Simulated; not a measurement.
# NbB3: one candidate structure

Aim: relax NbB3 from this start, Cu3Au (L1_2) type (Pm-3m, No. 221), and see where it ends.

Program: an electronic-structure code. Level of theory: DFT PBE, scalar-relativistic, plane waves, PAW. These are calculated values, not measurements.

## 1. The system as given

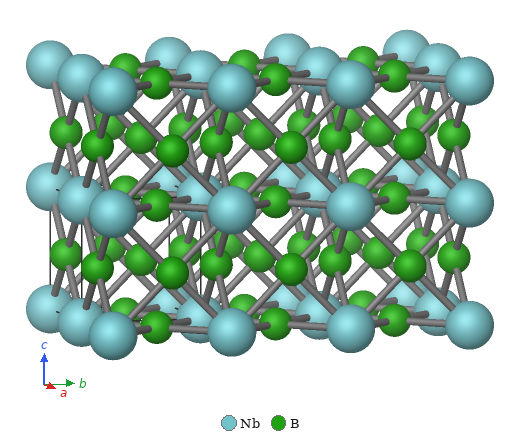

Start, viewed slightly off an axis; niobium teal, boron green. 2×3×2 cells are drawn. Atoms on the faces are drawn again on the opposite ones.

Structure file:

```xyz
4
Lattice="3.2550 0.0000 0.0000 0.0000 3.2550 0.0000 0.0000 0.0000 3.2550" Properties=species:S:1:pos:R:3 pbc="T T T"
Nb    0.0000    0.0000    0.0000
B     0.0000    1.6275    1.6275
B     1.6275    0.0000    1.6275
B     1.6275    1.6275    0.0000
```

## 2. A first look at the start

The input, input.yaml:

```yaml
crystal:
  lattice:
    - [3.2550050151, 0.0, 0.0]
    - [0.0, 3.2550050151, 0.0]
    - [0.0, 0.0, 3.2550050151]
  atoms:
    - { symbol: Nb, position: [0.0, 0.0, 0.0] }
    - { symbol: B, position: [0.0, 0.5, 0.5] }
    - { symbol: B, position: [0.5, 0.0, 0.5] }
    - { symbol: B, position: [0.5, 0.5, 0.0] }
basis:
  ecutwfc: 420
kpoints:
  mp_grid: { grid: [6, 6, 6] }
hamiltonian:
  xc: pbe
scf:
  occupations: { method: gaussian, width: 0.1 }
  lower_state_search: "off"
output:
  forces: true
  stress: true
  eigenvalues: true
```

Started as:

```console
$ dft run input.yaml --threads 1 --pin off --max-ram 2560MiB --backend cpu --events-out ev --progress --plain --runs-dir out
```

The log of the run (excerpt; [...] marks lines left out):

```text
[...]
SCF converged after 6 iterations
Free energy (F): -5017.934288 eV
[...]
E sigma→0 (E₀):  -5017.930730 eV
Entropy (-TS):   -0.007116 eV (-1.779 meV/atom)
Fermi energy:    17.190619 eV
[...]
--- Forces (eV/Å), atoms counted from 1 ---
  atom   1  Nb    -0.00000000     0.00000000     0.00000000
  atom   2  B      0.00000000     0.00000000     0.00000000
  atom   3  B     -0.00000000    -0.00000000    -0.00000000
  atom   4  B      0.00000000    -0.00000000     0.00000000
[...]
--- Stress (GPa, compression-positive) ---
       14.678508       0.000000       0.000000
       -0.000000      14.678508       0.000000
        0.000000       0.000000      14.678508
  P = ⅓ Tr σ = 14.6785 GPa (146.785 kbar)
--- Band table (eV; the first three rows and the last of 20) ---
  k-point 0: bands = ["-38.1312", "-14.2809", "-14.2809", "-14.2809", "2.7819", "10.9546", "10.9546", "13.2460", "13.2460", "13.2460", "17.5176", "17.5176", "17.5176", "19.7324", "19.7324"]
[...]
```

Run time: 1.4 s. Hardware: 1 thread of Intel Xeon Platinum 8375C at 2.90GHz (Ice Lake), shared host; peak memory 0.34 GiB.

Read-out: pressure 14.7 GPa, largest force 0.00 eV/Å, gap on this mesh none (metal). Stress or forces are large, so a loose relaxation on a coarse mesh comes first.

## 3. Rough relaxation on the coarse mesh

input.yaml, as its differences from that of step 2:

```diff
@@ -23 +23,6 @@
   eigenvalues: true
+relax:
+  adjacent_minimum: "off"
+  f_tol: 0.04
+  max_steps: 70
+  cell: { stress_tol: 0.4 }
```

Started as:

```console
$ dft run input.yaml --threads 1 --pin off --max-ram 2560MiB --backend cpu --events-out ev --progress --plain --runs-dir out
```

The log of the run:

```text
Warning: RAYON_NUM_THREADS=1 ignored (pool sized by the plan → 1); use --threads N
Engine: dft, x86_64-unknown-linux-gnu
Pseudopotentials: kind: paw
Pseudopotential: Nb, paw, valence charge 13, recommended cutoff 420 eV (normal), Nb.paw
Pseudopotential: B, paw, valence charge 3, recommended cutoff 420 eV (normal), B.paw
Functional definition: PBE
  parameter kappa = 0.804
  parameter beta = 0.06672455060314922
  exchange = pbe_x(kappa = kappa, mu = beta*pi^2/3)
  correlation = pbe_c(beta = beta)
Crystal: 4 atoms, lattice volume = 34.487 Å³
Basis set: ecut = 420 eV, 691 PW (Γ), exchange–correlation on 48×48×48 points (8 copies of the dense FFT grid, shifted against one another)
Bands: 15, of which v1, the nominal top of the filled ones, is band 11 counted from 1 (10 counted from 0)
Symmetry: 48 space group operations
Space group: Pm-3m (ITA 221), of the structure as read, at distance tolerance 3.3e-5 Å
k-points: 20 of 216
Non-local potential: Nb, projectors of the file, l = 0: 3, l = 1: 2, l = 2: 2, l = 3: 1
Non-local potential: B, projectors of the file, l = 0: 2, l = 1: 2, l = 2: 1
PAW form: soft (Blöchl's): semilocal exchange-correlation on the pseudo side does not see the compensation charge
PAW one-centre angular grid: Nb, 590 points (default); XC on 64 Gauss nodes
PAW one-centre angular grid: B, 110 points (default); XC on 64 Gauss nodes
Initial density: superposition of atomic densities (neutral atoms: chi_scale 0, normalization atom), corrected by the library's trained network
Initial wavefunctions: pseudopotential atomic-orbital guess
Functional: x = pbe(κ = 0.804, μ = 0.2195149727645171), c = pbe(β = 0.06672455060314922)
SCF iter   1: F=—  HF=-5017.942279 eV  |F-HF|=—  |Δ(HF+E_count)|=         —  Δρ=7.48e-3  dr2=3.33e-2  ethr=1.77e-3  ⟨swp⟩=5.0  Hψ=1592  notcnv=0
preconditioner: auto → none  [metal: Δε(μ)=0.091 eV  Ē_g=8.465 eV  σ=0.100 eV  W_gap=0.45  n_scr=6 (ndim 8)  ℏωp=23.7 eV  f_vac=0.000  D(μ)=1.31/eV (n_scr^D=6)  sad-step TF]
SCF iter   2: F=—  HF=-5017.937571 eV  |F-HF|=—  |Δ(HF+E_count)|=   4.71e-3  Δρ=4.57e-3  dr2=1.33e-2  ethr=1.51e-4  ⟨swp⟩=1.0  Hψ=460  notcnv=0
SCF iter   3: F=—  HF=-5017.934271 eV  |F-HF|=—  |Δ(HF+E_count)|=   3.30e-3  Δρ=2.83e-4  dr2=9.65e-6  ethr=6.06e-5  ⟨swp⟩=2.0  Hψ=428  notcnv=0
SCF iter   4: F=—  HF=-5017.934288 eV  |F-HF|=—  |Δ(HF+E_count)|=   1.65e-5  Δρ=8.18e-5  dr2=2.00e-6  ethr=4.38e-8  ⟨swp⟩=2.1  Hψ=528  notcnv=0
iter 5 did not close the SCF: its close was put off for the readings that it lacked (scf_convergence_deferred on its scf_iter line)
SCF iter   5: F=-5017.934288 eV  HF=-5017.934288 eV  |F-HF|=1.18e-9  |Δ(HF+E_count)|=   4.88e-8  Δρ=7.76e-6  dr2=9.84e-9  ethr=9.08e-9  ⟨swp⟩=2.6  Hψ=504  notcnv=0
SCF iter   6: F=-5017.934288 eV  HF=-5017.934288 eV  |F-HF|=2.27e-11  |Δ(HF+E_count)|=   2.77e-9  Δρ=8.32e-7  dr2=1.32e-10  ethr=4.47e-11  ⟨swp⟩=2.0  Hψ=920  notcnv=0
the search or the solves at the SCF's close seem to have found levels that the self-consistency loop had missed (the run counts 1). By its estimate they hold under 1e-12 electrons; where the run keeps them, the occupations were computed again with them
SCF 1 converged in 6 iterations: F = -5017.934288 eV  dr2 = 1.32e-10
relax step   1: F+E_penalty+E_count = -5017.93428785 eV  Δ(F+E_penalty+E_count) = +0.000e0 eV  max|allowed force component| = 2.260e-30 eV/Å  Δτ_max = 0.0000 Å  P = +14.679 GPa  Ω = 34.487 Å³  (6 SCF iters, dr2 threshold 1.00e-7 eV, accepted)
Crystal: 4 atoms, lattice volume = 36.383 Å³
Basis set: ecut = 420 eV, 739 PW (Γ), exchange–correlation on 48×48×48 points (8 copies of the dense FFT grid, shifted against one another)
Initial density: handed on by an earlier stage of this run
Initial wavefunctions: those handed on with the density
iter 1 solved again at ethr=2.88e-5 eV; its pass at ethr=3.10e-3 eV (dr2=6.34e-3 eV) is discarded
SCF iter   1: F=—  HF=-5018.018529 eV  |F-HF|=—  |Δ(HF+E_count)|=         —  Δρ=4.39e-3  dr2=6.57e-3  ethr=2.88e-5  ⟨swp⟩=1.0  Hψ=1884  notcnv=0
preconditioner: auto → none  [insulator: Δε(μ)=0.153 eV  Ē_g=8.065 eV  σ=0.100 eV  W_gap=0.60  n_scr=6 (ndim 8)  ℏωp=23.0 eV  f_vac=0.000  D(μ)=1.50/eV (n_scr^D=18)  ε∞_Penn≈9.2]
SCF iter   2: F=—  HF=-5018.017069 eV  |F-HF|=—  |Δ(HF+E_count)|=   1.46e-3  Δρ=1.75e-3  dr2=7.18e-4  ethr=2.88e-5  ⟨swp⟩=2.0  Hψ=365  notcnv=0
SCF iter   3: F=—  HF=-5018.016941 eV  |F-HF|=—  |Δ(HF+E_count)|=   1.27e-4  Δρ=3.09e-4  dr2=3.49e-5  ethr=3.27e-6  ⟨swp⟩=2.1  Hψ=515  notcnv=0
SCF iter   4: F=—  HF=-5018.016937 eV  |F-HF|=—  |Δ(HF+E_count)|=   4.28e-6  Δρ=6.73e-5  dr2=5.28e-7  ethr=1.58e-7  ⟨swp⟩=2.2  Hψ=399  notcnv=0
iter 5 did not close the SCF: its close was put off for the readings that it lacked (scf_convergence_deferred on its scf_iter line)
SCF iter   5: F=-5018.016937 eV  HF=-5018.016937 eV  |F-HF|=1.01e-9  |Δ(HF+E_count)|=   1.95e-7  Δρ=2.37e-6  dr2=1.66e-9  ethr=2.40e-9  ⟨swp⟩=2.3  Hψ=469  notcnv=0
SCF iter   6: F=-5018.016937 eV  HF=-5018.016937 eV  |F-HF|=1.09e-11  |Δ(HF+E_count)|=  6.00e-11  Δρ=3.69e-7  dr2=1.45e-11  ethr=7.53e-12  ⟨swp⟩=1.1  Hψ=855  notcnv=0
SCF 2 converged in 6 iterations: F = -5018.016937 eV  dr2 = 1.45e-11
relax step   2: F+E_penalty+E_count = -5018.01693710 eV  Δ(F+E_penalty+E_count) = -8.265e-2 eV  max|allowed force component| = 1.939e-30 eV/Å  Δτ_max = 0.0000 Å  P = +0.293 GPa  Ω = 36.383 Å³  energy of the carried Pulay correction = -2.529e-3 eV  (6 SCF iters, dr2 threshold 4.00e-7 eV, accepted)
Initial wavefunctions: pseudopotential atomic-orbital guess (no wavefunctions were taken with the density)
iter 1 solved again at ethr=1.99e-8 eV; its pass at ethr=3.10e-3 eV (dr2=4.37e-6 eV) is discarded
SCF iter   1: F=—  HF=-5018.019931 eV  |F-HF|=—  |Δ(HF+E_count)|=         —  Δρ=1.48e-4  dr2=9.11e-7  ethr=1.99e-8  ⟨swp⟩=3.0  Hψ=2322  notcnv=0
preconditioner: auto → none  [insulator: Δε(μ)=0.172 eV  Ē_g=8.069 eV  σ=0.100 eV  W_gap=0.63  n_scr=6 (ndim 8)  ℏωp=23.0 eV  f_vac=0.000  D(μ)=1.40/eV (n_scr^D=6)  ε∞_Penn≈9.1]
SCF iter   2: F=—  HF=-5018.019936 eV  |F-HF|=—  |Δ(HF+E_count)|=   4.26e-6  Δρ=7.51e-5  dr2=2.16e-7  ethr=4.14e-9  ⟨swp⟩=2.5  Hψ=456  notcnv=0
SCF iter   3: F=—  HF=-5018.019937 eV  |F-HF|=—  |Δ(HF+E_count)|=   1.29e-6  Δρ=1.03e-5  dr2=1.40e-8  ethr=9.81e-10  ⟨swp⟩=2.0  Hψ=440  notcnv=0
iter 4 did not close the SCF: its close was put off for the readings that it lacked (scf_convergence_deferred on its scf_iter line)
SCF iter   4: F=-5018.019937 eV  HF=-5018.019937 eV  |F-HF|=1.91e-11  |Δ(HF+E_count)|=   1.94e-8  Δρ=1.12e-6  dr2=1.89e-10  ethr=6.36e-11  ⟨swp⟩=2.0  Hψ=445  notcnv=0
iter 5 did not close the SCF: its close was put off for the readings that it lacked (scf_convergence_deferred on its scf_iter line)
SCF iter   5: F=-5018.019937 eV  HF=-5018.019937 eV  |F-HF|=9.09e-13  |Δ(HF+E_count)|=  5.00e-11  Δρ=8.86e-8  dr2=9.23e-13  ethr=1.00e-12  ⟨swp⟩=2.0  Hψ=445  notcnv=0
SCF iter   6: F=-5018.019937 eV  HF=-5018.019937 eV  |F-HF|=2.73e-12  |Δ(HF+E_count)|=    0.00e0  Δρ=1.12e-8  dr2=3.23e-14  ethr=1.00e-12  ⟨swp⟩=1.0  Hψ=680  notcnv=0
SCF 3 converged in 6 iterations: F = -5018.019937 eV  dr2 = 3.23e-14
relax step   3: F+E_penalty+E_count = -5018.01993696 eV  Δ(F+E_penalty+E_count) = -3.000e-3 eV  max|allowed force component| = 2.367e-30 eV/Å  Δτ_max = 0.0000 Å  P = +0.377 GPa  Ω = 36.383 Å³  stress off target by 3.77e-1 GPa  SCF on the basis re-selected at this cell (its energy is not comparable with the rows above)  (6 SCF iters)
basis re-selected at this cell: Δ(F+E_penalty+E_count) = -3.000e-3 eV, ΔP = +0.085 GPa vs the last step (what re-selecting the basis moved, of the pressure what is left beyond the Pulay correction that the steps carried, after the strain that the cell walked since its last selection, with what the two solves' SCF thresholds leave and, on support functions, any second-order correction that the steps lacked; it is no measure of the basis error at this ecutwfc). This SCF's stress stands 3.77e-1 GPa from its target on what of the cell is left free (relax.cell.stress_tol is 4.00e-1 GPa) and its largest allowed force component is 2.37e-30 eV/Å (relax.f_tol is 4.00e-2 eV/Å): within both
SCF converged after 6 iterations
Free energy (F): -5018.019937 eV
Harris-Foulkes:  -5018.019937 eV  (|F-HF|=2.73e-12)
Internal energy: -5018.012954 eV  (E = F + TS)
E sigma→0 (E₀):  -5018.016445 eV
Entropy (-TS):   -0.006983 eV (-1.746 meV/atom)
Fermi energy:    16.161262 eV
--- Per-component energies (eV) ---
  E_band       = -27.440506
  E_kinetic    = 535.746023
  E_local      = -834.204727  (includes V_loc(G=0)·N_el)
  E_nonlocal   = 153.941605
  E_hartree    = 279.879709
  E_xc         = -272.098285
  E_vxc        = -327.867426  (∫ρ·V_xc dr)
  E_paw        = -3308.426355  (= ΣΔE_a)
  E_vpaw       = -114.815403  (= ΣTr[D̂ρ^β])
  E_aug_tail   = -0.000001  (compensation charges beyond the density's cutoff)
  E_ewald      = -1572.850924
  E_smearing   = -0.006983  (= −TS)
  E_closure    = -0.000000  (closes the sum)
  Σ components = -5018.019937   (vs F -5018.019937, Δ=0.00e0)
--- Forces (eV/Å), atoms counted from 1 ---
  atom   1  Nb    -0.00000000     0.00000000    -0.00000000
  atom   2  B      0.00000000    -0.00000000    -0.00000000
  atom   3  B      0.00000000    -0.00000000     0.00000000
  atom   4  B      0.00000000     0.00000000     0.00000000
  max |Σ_I F_I| component: 3.16e-30 eV/Å
--- Stress (GPa, compression-positive) ---
        0.377279       0.000000       0.000000
        0.000000       0.377279      -0.000000
        0.000000      -0.000000       0.377279
  P = ⅓ Tr σ = 0.3773 GPa (3.773 kbar)
--- Band table (eV; the first three rows and the last of 20) ---
  k-point 0: bands = ["-39.2320", "-15.3533", "-15.3533", "-15.3533", "2.1893", "10.1989", "10.1989", "12.4059", "12.4059", "12.4059", "16.4829", "16.4829", "16.4829", "18.7096", "18.7096"]
  k-point 1: bands = ["-39.2265", "-15.4395", "-15.3429", "-15.3429", "2.5886", "9.2221", "10.3520", "12.0151", "12.0151", "13.1635", "16.0212", "16.0212", "16.5609", "17.5660", "20.2869"]
  k-point 2: bands = ["-39.2154", "-15.6077", "-15.3220", "-15.3220", "3.6947", "7.2938", "10.7184", "11.2715", "11.2715", "15.1023", "16.0609", "16.1349", "16.1349", "16.7245", "20.7936"]
  k-point 19: bands = ["-39.1652", "-15.5994", "-15.5994", "-15.5994", "7.8663", "7.8663", "7.8663", "8.8520", "11.7681", "11.7681", "11.7681", "18.4366", "18.4366", "22.2870", "22.2870"]
--- Relaxed structure (2 steps of the walk, 2 accepted, 1 SCFs on fresh bases) ---
  F+E_penalty+E_count = -5018.01993696 eV   max|allowed force component| = 2.367e-30 eV/Å   (the final SCF, on the basis selected at the relaxed cell)
  cell:  # Å, volume = 36.3828 Å³
    - [3.3135896457828466, -2.246918268451775e-34, 6.4197664812907865e-34]
    - [-3.530871564709932e-34, 3.3135896457828466, 0.0]
    - [6.4197664812907865e-34, 0.0, 3.3135896457828466]
  atoms:
    - { symbol: Nb, position: [3.543932449429724e-36, -6.548570830467969e-37, -7.704200977021142e-37] }
    - { symbol: B, position: [3.543932449429722e-36, 0.49999999999999994, 0.49999999999999994] }
    - { symbol: B, position: [0.49999999999999994, 1.0400671318978512e-36, 0.49999999999999994] }
    - { symbol: B, position: [0.49999999999999994, 0.49999999999999994, -1.5408401954041527e-37] }
```

It took 3.4 s on 1 thread of Intel Xeon Platinum 8375C at 2.90GHz (Ice Lake), shared host; peak memory 0.35 GiB.

Step by step:

| step | E - E(step 1) (eV/cell) | largest force component (eV/Å) | pressure (GPa) | volume (Å³) |
| --- | --- | --- | --- | --- |
| 1 | 0.0000 | 0.0000 | 14.68 | 34.49 |
| 2 | -0.0826 | 0.0000 | 0.29 | 36.38 |
| 3 | -0.0856 | 0.0000 | 0.38 | 36.38 |

Step 1 is the start. Step 3 repeats the geometry before it on a plane-wave basis chosen anew for that cell, so its energy need not be comparable with the rows above.

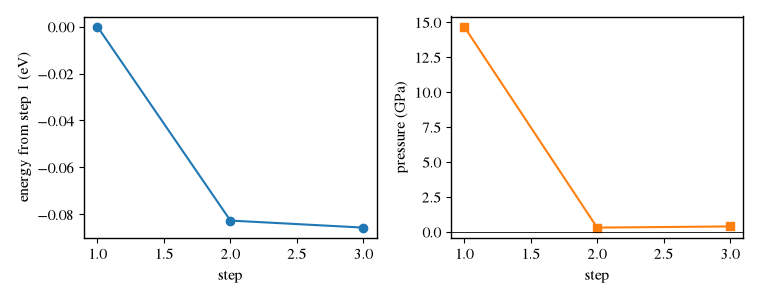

Energy and pressure along the relaxation.

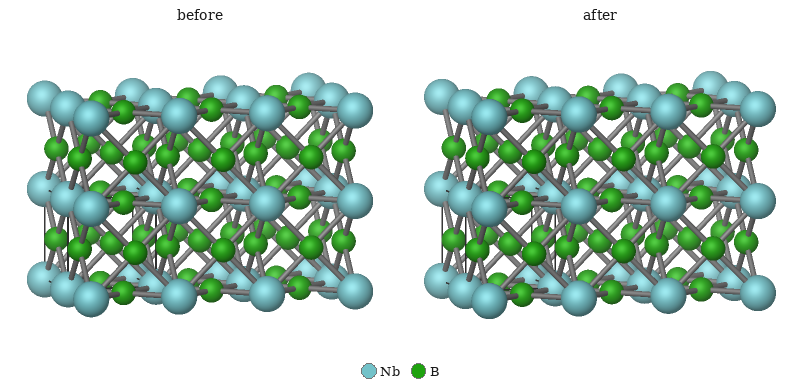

Before and after, at one scale. The change is too small to see at this scale.

|  | before | after | change |
| --- | --- | --- | --- |
| a (Å) | 3.255 | 3.314 | +1.8 % |
| b (Å) | 3.255 | 3.314 | +1.8 % |
| c (Å) | 3.255 | 3.314 | +1.8 % |
| volume (Å³/atom) | 8.62 | 9.10 | +5.5 % |
| shortest distance (Å) | 2.302 | 2.343 | +1.8 % |
| space group (0.01 Å) | Pm-3m | Pm-3m | same |

The run keeps the 48 symmetry operations of the start, so it could not have lowered the symmetry.

(Continued in part 2 of 4.)
